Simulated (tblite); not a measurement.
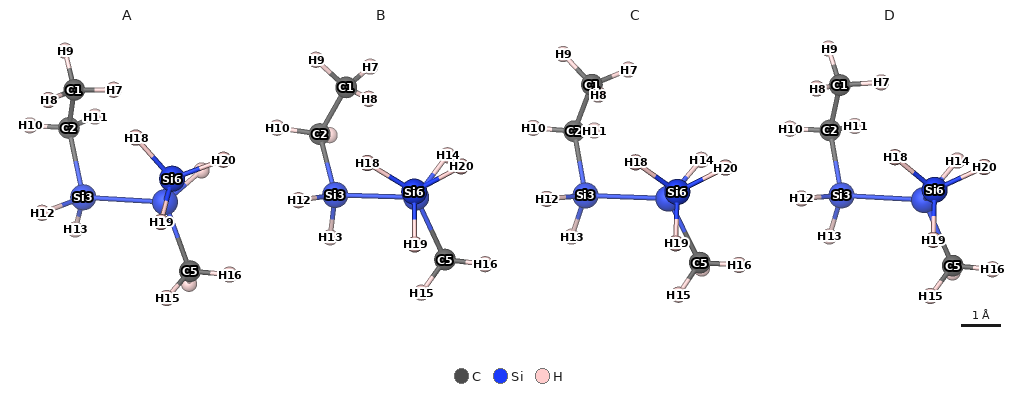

4 geometries from one relaxation of C3H14Si3, in shuffled order. The picture is a ball-and-stick view, seen from a free direction.

Method: GFN2-xTB geometry optimisation, gas phase in tblite 0.8.0. 

**Put them in the order of the run, from the start to the converged end.**

B, C, D, A. They are steps 0, 58, 75, 189, at +63.0 kJ/mol, +12.7 kJ/mol, +4.50 kJ/mol relative to the last. The largest moves after the best rigid fit, 1.78 Å, are those of H atoms. Largest moves by element: H 1.78 Å, C 0.71 Å, Si 0.51 Å. Near-neighbour distances that change, for instance: Si–Si 2.229 → 2.329 Å, Si–Si 2.248 → 2.327 Å, C–Si 1.858 → 1.909 Å, C–H 1.126 → 1.091 Å. Bond angles that change, for instance: Si–Si–H 106.7° → 115.7°, Si–Si–Si 108.5° → 117.2°, H–Si–H 113.3° → 106.2°. Among other motions, groups turn about C–C by about 55°, Si–Si by about 25°, C–Si by about 25°. After 189 geometry steps the energy has fallen by 63.0 kJ/mol. Cost: 2.9 s on 1 thread of Arm Neoverse N1 (shared host).
